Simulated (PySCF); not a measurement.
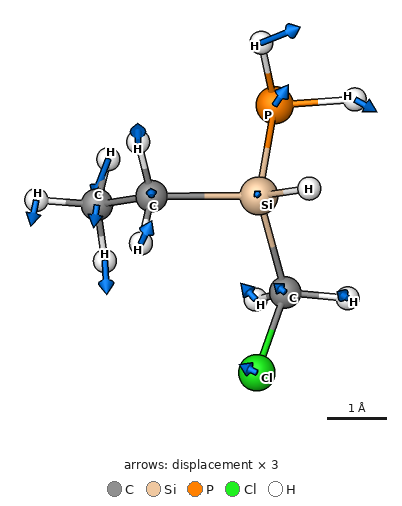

This is a relaxation of C3H10ClPSi. The starting structure is drawn; blue arrows show the displacements, magnified 3 times. The two geometries are superimposed by the best rigid fit.

Style: ball-and-stick. Shown at a tilt.

The start comes from GFN2-xTB.

All numbers below come from PBE0-D3(BJ)/def2-SVP geometry optimisation, gas phase in PySCF. 

> Atoms of which element are displaced furthest, and by how much?

Hydrogen: up to 0.31 Å, against 0.16 Å for phosphorus.

> What did the optimiser do to the structure, and how much energy did it gain?

Over 9 geometry steps the energy falls by 2.71 kcal/mol. The largest force component goes from 1 to 0.015 eV/Å. The forces were under the threshold at step 3 (counted from 0), but the run went on from there. The atom that moves furthest after the best rigid fit is an H atom (0.31 Å). Largest moves by element: H 0.31 Å, P 0.16 Å, C 0.14 Å, Cl 0.12 Å, Si 0.04 Å. Among the contacts that change: H–P 1.383 → 1.429 Å, C–Si 1.908 → 1.882 Å, P–Si 2.251 → 2.275 Å, H–Si 1.473 → 1.495 Å. Bond angles that change, for instance: P–Si–H 116.3° → 112.4°, Si–C–H 109.7° → 106.8°. The run took about 100 core-seconds on a shared host.
